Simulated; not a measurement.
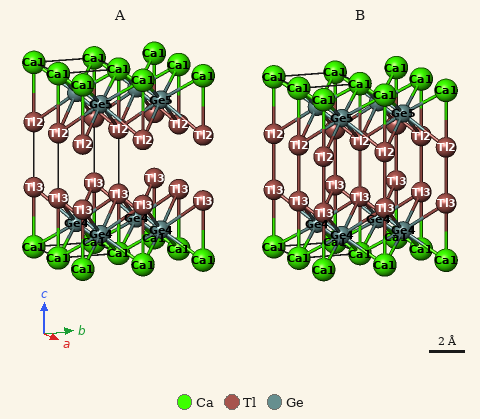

Two geometries of crystalline CaTl₂Ge₂ (a generated structure, set up in P4/mmm) (coarse preliminary run), drawn at one scale. One is the start of a relaxation, the other its converged end. A ball-and-stick model of the cell of the calculation, repeated 2 × 2 × 1 with one cell outlined, seen slightly off an axis.

The calculation used DFT PBE, scalar-relativistic, plane waves, PAW. Set-up: plane-wave cutoff 420 eV; k-point mesh 4 × 4 × 2; occupations gaussian; smearing width 0.1 eV; no spin polarisation; cell and atoms relaxed; force threshold 0.04 eV/Å; at most 70 steps.

Which geometry has the lower energy?

Structure A is the relaxed one. The largest moves relative to the cell, 0.13 Å, are those of Tl2 and Tl3. Tl2 goes along +c. By element the largest moves are Tl 0.13 Å, Ge 0.09 Å. Ca stays in place. The drawn cell changes as follows: a = b 3.808 → 3.744 Å (−1.7 %), c 9.965 → 10.812 Å (+8.5 %); the volume changes by +4.9 %. Some distances before and after: Tl2–Tl3 3.286 → 3.825 Å, Ca1–Tl2 3.340 → 3.494 Å, Tl2–Ge5 3.232 → 3.258 Å, Ca1–Ge4 3.108 → 3.090 Å. Bond angles that change, for instance: Ge4–Tl3–Ge4 112.8° → 108.7°, Ge4–Tl3–Ge4 72.2° → 70.1°. The space group stays P4/mmm (No. 123). After 3 accepted moves (4 points after the start) the energy has fallen by 22.1 meV per atom. The largest force component goes from 0.11 to 0.02 eV/Å. Pressure: 0.80 GPa at the start and 0.03 GPa at the end. The SCF was repeated once at an unchanged geometry on a basis and grid sized afresh for the cell, which shifted the energy by 0.4 meV per atom at most. Cost: 37 s on 1 thread of Intel(R) Xeon(R) Platinum 8259CL CPU @ 2.50GHz (Skylake/Cascade Lake), with other jobs on the host, peak memory 0.48 GiB.

Limits of the set-up: the k-point mesh is coarse for a cell with partly filled bands.
